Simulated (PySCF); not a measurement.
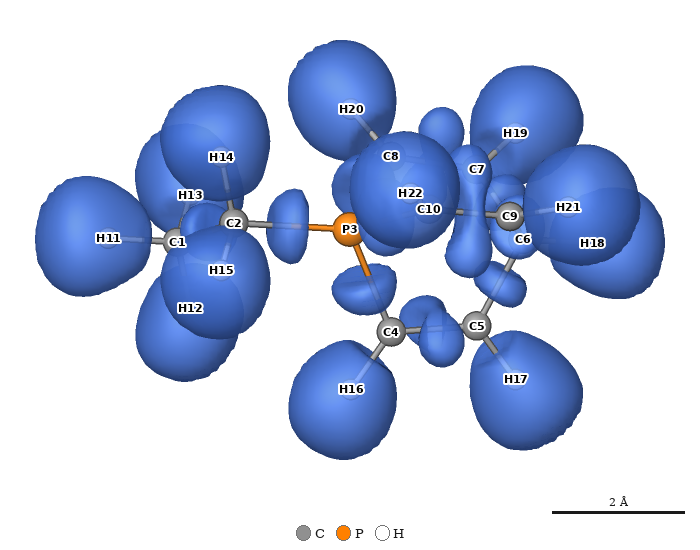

C9H12P (charge +1). Isosurface of the ELF at 0.8 (blue), seen from one side. Core shells and regions of very low density are left out.

Geometry: GFN2-xTB.

Level of theory: PBE0/pcSseg-1, SCF density, gas phase, non-relativistic (PySCF 2.14.0).

```xyz
22

C     2.9721   -0.4126   -0.1688
C     2.0828    0.8298   -0.1638
P     0.3359    0.3630   -0.0359
C    -0.3573   -0.6775   -1.3272
C    -1.6381   -0.9332   -1.0870
C    -2.2775   -0.3491    0.1568
C    -1.4851   -0.8354    1.3536
C    -0.1855   -0.5683    1.4103
C    -2.1215    1.1574    0.0864
C    -0.9001    1.6693   -0.0107
H     4.0147   -0.1149   -0.2475
H     2.7413   -1.0593   -1.0128
H     2.8527   -0.9874    0.7473
H     2.3141    1.4817    0.6853
H     2.2037    1.4095   -1.0850
H     0.2137   -1.0209   -2.1721
H    -2.2573   -1.5361   -1.7303
H    -3.3248   -0.6349    0.2341
H    -2.0159   -1.3827    2.1148
H     0.4882   -0.8459    2.2020
H    -3.0187    1.7532    0.1185
H    -0.6476    2.7138   -0.0687
```

Q: Where are the electrons localised?

A: The surface consists of seven regions between bonded C–C atoms (shared pairs), four regions between bonded C–P atoms (shared pairs) and twelve regions around hydrogen nuclei.

Values along some short contacts:
C–C (1.33 Å): the ELF peaks at about 0.90 between the atoms (a short, multiple covalent bond). C–P (1.80 Å): the ELF peaks at about 0.95 between the atoms; a shared electron pair.

The PBE0/pcSseg-1 NMR shielding run behind this (22 atoms in its input) took 72 s (wall time) on one thread of AMD EPYC 7R43, with a peak memory of 1 GiB. The host was shared, so the time is rough.
